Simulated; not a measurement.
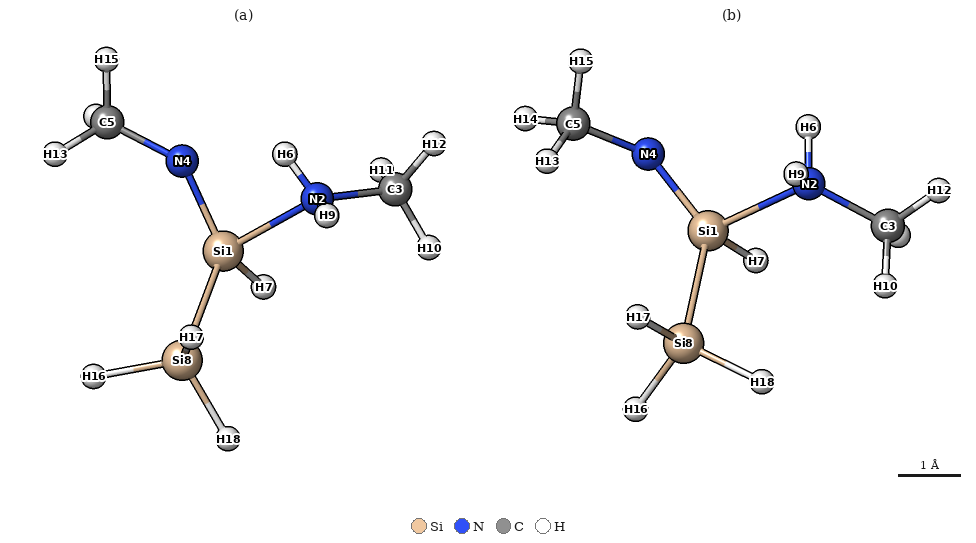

The structure of C2H12N2Si2 (started from a transition state, displaced along its imaginary mode) before (left) and after (right) a relaxation, at one scale.

A ball-and-stick model, seen at a tilt.

The calculation used RKS PBE0-D4/def2-TZVP.

Input
```yaml
crystal:
  periodic: [false, false, false]
  atoms:
    - {symbol: Si, position_ang: [-0.578907, -0.380554, 0.021415]}
    - {symbol: N, position_ang: [0.911186, 0.331391, -0.998173]}
    - {symbol: C, position_ang: [0.737742, 0.734533, -2.401763]}
    - {symbol: N, position_ang: [-0.433574, 0.973395, 0.882589]}
    - {symbol: C, position_ang: [-1.015708, 1.582808, 2.006621]}
    - {symbol: H, position_ang: [0.837920, 1.009690, -0.416830]}
    - {symbol: H, position_ang: [-1.581757, -0.607687, -1.084983]}
    - {symbol: Si, position_ang: [0.087879, -2.480343, 0.858227]}
    - {symbol: H, position_ang: [1.792541, -0.156624, -0.855490]}
    - {symbol: H, position_ang: [0.693869, -0.136364, -3.061452]}
    - {symbol: H, position_ang: [-0.204075, 1.270342, -2.486155]}
    - {symbol: H, position_ang: [1.555536, 1.377465, -2.718763]}
    - {symbol: H, position_ang: [-1.029062, 0.921486, 2.871638]}
    - {symbol: H, position_ang: [-2.044237, 1.924901, 1.829567]}
    - {symbol: H, position_ang: [-0.438332, 2.470905, 2.303526]}
    - {symbol: H, position_ang: [-0.716232, -2.761945, 2.077780]}
    - {symbol: H, position_ang: [1.524532, -2.455448, 1.258684]}
    - {symbol: H, position_ang: [-0.099122, -3.617953, -0.086538]}
basis:
  gaussian: {orbitals: def2-TZVP}
hamiltonian: {xc: pbe0, dispersion: d4}
relax: {f_tol: 0.005, max_steps: 200}
```

Run as
```bash
dft run in.yaml --threads 2 --pin off --events-out ev --progress --plain --max-ram 32768MiB --backend cuda --devices 0, --max-vram 18GiB
```

**Summarise the run.**

The largest move after the best rigid fit is that of H18, 1.28 Å. By element the largest moves are H 1.28 Å, N 0.68 Å, C 0.65 Å, Si 0.44 Å. Among the contacts that change: N2–H6 0.896 → 1.020 Å, Si1–N2 1.941 → 1.997 Å, Si1–N4 1.611 → 1.593 Å, N4–C5 1.405 → 1.422 Å. Among the angles between lasting bonds that change: N2–Si1–N4 84.4° → 104.4°, Si1–N2–H6 82.8° → 99.2°, N2–Si1–H7 100.4° → 92.0°. Among other motions, groups turn about Si1–N4 by about 70°, N4–C5 by about 50°, Si1–N2 by about 40°. Over 79 accepted moves (90 points after the start) the energy falls by 0.701 eV. The largest force component goes from 6.9 to 0.0044 eV/Å. The line search rejected the trial steps at points 5, 18, 20, 28, 32, 34, 37, 44 and more of the run, counted from 0. The run took about 300 s of wall time on a shared GPU.

Hardware: one NVIDIA H100 GPU, with 2 threads of AMD EPYC 7R13. The host and GPU were shared, and the program was a development build.
